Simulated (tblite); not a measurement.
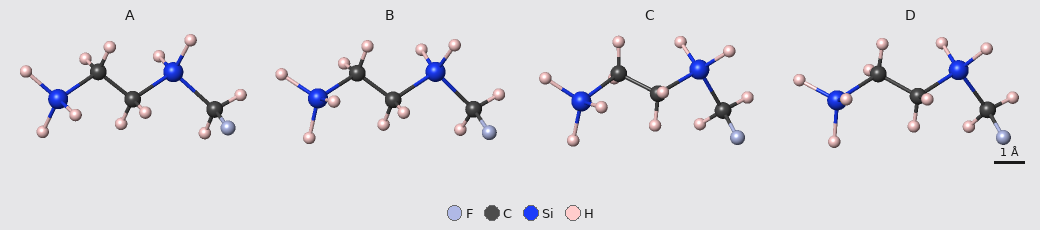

4 geometries from one relaxation of C$_{3}$H$_{11}$FSi$_{2}$, in shuffled order. A ball-and-stick model, seen at a tilt.

All numbers below come from tblite, GFN2-xTB geometry optimisation, gas phase. 

Q: Order the frames from highest to lowest energy.

A: C, D, B, A. They are steps 0, 78, 111, 164, at +0.405 eV, +0.048 eV, +0.021 eV relative to the last. An H atom moves most after the best rigid fit: 0.91 Å. Largest moves by element: H 0.91 Å, F 0.63 Å, C 0.47 Å, Si 0.45 Å. Some distances before and after: C–Si 1.873 → 1.919 Å, C–Si 1.864 → 1.899 Å, C–H 1.119 → 1.093 Å, H–Si 1.483 → 1.464 Å. Bond angles that change, for instance: C–C–Si 104.3° → 112.5°, H–C–H 112.7° → 106.0°, C–Si–H 106.4° → 112.2°. Groups turn about C–Si by about 55°, C–Si by about 20°. Over 164 geometry steps the energy falls by 0.405 eV.

The GFN2-xTB geometry optimisation behind this (17 atoms in its input) took 1.1 s of wall time on one thread of Arm Neoverse V1, with a peak memory of 0.18 GiB. The host was shared, so the time is rough.
